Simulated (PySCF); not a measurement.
Geometry relaxation of Si₂H₅ClO

- system: Si₂H₅ClO
- method: RKS PBE0-D4/def2-TZVP, density fitting (PySCF 2.14.0)

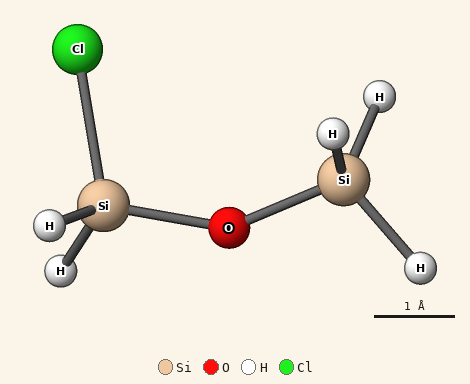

*The starting structure (ball-and-stick view, seen at a tilt).*

Bond lengths as drawn: Cl–Si 2.05 Å, H–Si 1.48 to 1.49 Å and O–Si 1.62 to 1.64 Å.

Results in brief:

```csv
quantity,value
outcome,converged
total energy,−30398.9167 eV
largest force (length of the vector) at the end,0.006 eV/Å
hardware,"4 threads of Intel Xeon @ 2.50GHz, 180 GiB of memory available, shared host"
wall time,76 s (CPU time 4.1 min)
peak memory,1.6 GiB
```

Input:
```python
import json, numpy as np
from pyscf import gto, scf, dft, mp, cc
EV, BOHR = 27.211386245988, 0.529177210903
mol = gto.M(atom="""
Si -0.725403 0.649705 0.151301
O -0.545567 -0.955629 0.040779
Si 0.155302 -2.287902 0.700522
H -1.050370 1.188516 -1.183419
H -1.753358 0.985682 1.159716
Cl 1.032323 1.514983 0.770371
H -0.054839 -2.296027 2.171140
H 1.608884 -2.290059 0.406615
H -0.487163 -3.476861 0.092624
""", basis="def2-tzvp", charge=0, spin=0, max_memory=8670, verbose=0)
def mean_field(mol, dm=None):
    mf = dft.RKS(mol, xc="pbe0").density_fit()
    mf.conv_tol = 1e-9; mf.grids.level = 4
    mf.kernel(dm0=dm)
    if not mf.converged: mf = mf.newton().run(mf.mo_coeff, mf.mo_occ)
    assert mf.converged
    return mf
def d4(mol):
    from pyscf.dispersion.dftd4 import DFTD4Dispersion
    real = gto.M(atom=[(mol.atom_pure_symbol(i), mol.atom_coord(i)) for i in range(9)], unit='B', charge=mol.charge, spin=None, basis='def2-svp', verbose=0)
    r = DFTD4Dispersion(real, xc="pbe0", atm=True).get_dispersion(grad=True); return r["energy"], r["gradient"]
def energy_and_gradient(mol, dm=None):
    mf = mean_field(mol, dm); e, g = d4(mol)
    return mf, (mf.e_tot + e) * EV, (mf.nuc_grad_method().kernel()[:9] + g) * EV / BOHR
out = {}
# rational-function steps on a BFGS-updated Hessian; the first Hessian (eV/A^2) comes from GFN2-xTB
H = np.load("h0.npy"); x = mol.atom_coords(unit="A").ravel(); dm = old = None; trust = 0.2; steps = []
for it in range(90):
    mol.set_geom_(x.reshape(-1, 3), unit="A"); mf, e, g = energy_and_gradient(mol, dm); g = g.ravel(); dm = mf.make_rdm1()
    print(f"relax step {it + 1}: E = {e:.6f} eV, largest force component {abs(g).max():.4f} eV/A", flush=True); steps.append([e, x.reshape(-1, 3).tolist(), (-g).reshape(-1, 3).tolist()])
    if abs(g).max() < 0.008: out['converged'] = True; break
    if old is not None:
        s, z = x - old[0], g - old[1]
        if s @ z > 1e-8: H = H + np.outer(z, z) / (s @ z) - np.outer(H @ s, H @ s) / (s @ H @ s)
        trust = max(0.03, trust / 2) if e > old[2] + 1e-4 else min(0.35, trust * 1.3)
    w, V = np.linalg.eigh(H); w = np.maximum(abs(w), 0.08); f = V.T @ g; M = np.diag(np.append(w, 0.0)); M[-1, :-1] = M[:-1, -1] = f
    dx = V @ (-f / (w - np.linalg.eigvalsh(M)[0])); big = np.linalg.norm(dx.reshape(-1, 3), axis=1).max(); dx *= min(1, trust / big)
    old = (x, g, e); x = x + dx
out.update(energy=e, forces=steps[-1][2], positions=steps[-1][1], steps=steps)
out['s2'] = mf.spin_square()[0]; out['nelec'] = mol.nelec
print(f"Total energy {out['energy']:.6f} eV, <S^2> {out['s2']:.4f}")
json.dump(out, open("out.json", "w"), default=float)
```

Run as:
```bash
OMP_NUM_THREADS=4 python run.py
```

Output:
```
relax step 1: E = -30398.916659 eV, largest force component 0.0341 eV/A
relax step 2: E = -30398.916701 eV, largest force component 0.0217 eV/A
relax step 3: E = -30398.916728 eV, largest force component 0.0047 eV/A
```

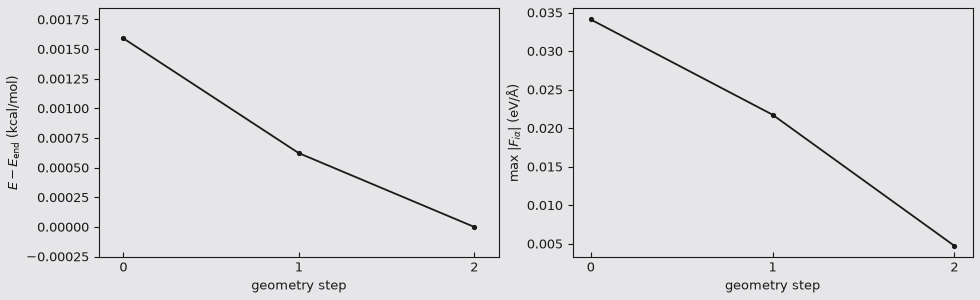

*Progress of the relaxation, step by step (the first geometry is step 0 here and step 1 in the log).*

The atom that moves furthest after the best rigid fit is H7 (0.007 Å). By element the largest moves are H 0.007 Å, O 0.005 Å, Cl 0.004 Å, Si 0.002 Å. The energy falls by next to nothing (0.0 kcal/mol) in 2 geometry steps. The largest force component goes from 0.034 to 0.0047 eV/Å. (Atoms are counted from 1 in the order of the input.)

```
Total energy -30398.916728 eV, <S^2> 0.0000
```

Trajectory as extended XYZ (Å, eV, eV/Å), 3 frames, from step=1 to step=3:
```
9
Properties=species:S:1:pos:R:3:forces:R:3 step=1 energy=-30398.91666
Si   -0.7254    0.6497    0.1513    0.0341   0.0104   0.0223
O    -0.5456   -0.9556    0.0408   -0.0067  -0.0072  -0.0038
Si    0.1553   -2.2879    0.7005   -0.0014   0.0018   0.0043
H    -1.0504    1.1885   -1.1834   -0.0074  -0.0002  -0.0094
H    -1.7534    0.9857    1.1597   -0.0050   0.0019  -0.0030
Cl    1.0323    1.5150    0.7704   -0.0165  -0.0063  -0.0061
H    -0.0548   -2.2960    2.1711   -0.0003  -0.0029  -0.0052
H     1.6089   -2.2901    0.4066    0.0037  -0.0004   0.0000
H    -0.4872   -3.4769    0.0926    0.0001   0.0020   0.0008
9
Properties=species:S:1:pos:R:3:forces:R:3 step=2 energy=-30398.91670
Si   -0.7227    0.6487    0.1522   -0.0217  -0.0043  -0.0100
O    -0.5463   -0.9573    0.0421    0.0027   0.0020   0.0034
Si    0.1560   -2.2893    0.7006    0.0009  -0.0033   0.0013
H    -1.0510    1.1844   -1.1838    0.0039   0.0007   0.0015
H    -1.7525    0.9867    1.1584    0.0031   0.0004   0.0014
Cl    1.0335    1.5135    0.7691    0.0119   0.0045   0.0032
H    -0.0560   -2.3008    2.1707   -0.0004  -0.0011   0.0004
H     1.6103   -2.2896    0.4089   -0.0004   0.0010  -0.0002
H    -0.4846   -3.4778    0.0902    0.0007  -0.0010  -0.0010
9
Properties=species:S:1:pos:R:3:forces:R:3 step=3 energy=-30398.91673
Si   -0.7227    0.6476    0.1518   -0.0047  -0.0015  -0.0030
O    -0.5463   -0.9586    0.0440    0.0008   0.0014   0.0021
Si    0.1567   -2.2910    0.7010   -0.0006  -0.0003  -0.0004
H    -1.0501    1.1825   -1.1847    0.0016  -0.0010   0.0015
H    -1.7516    0.9873    1.1583    0.0011   0.0002   0.0000
Cl    1.0346    1.5126    0.7676    0.0021   0.0003  -0.0001
H    -0.0568   -2.3050    2.1707    0.0001  -0.0010   0.0006
H     1.6112   -2.2895    0.4104   -0.0006   0.0009   0.0003
H    -0.4822   -3.4793    0.0882    0.0008  -0.0001  -0.0010
```
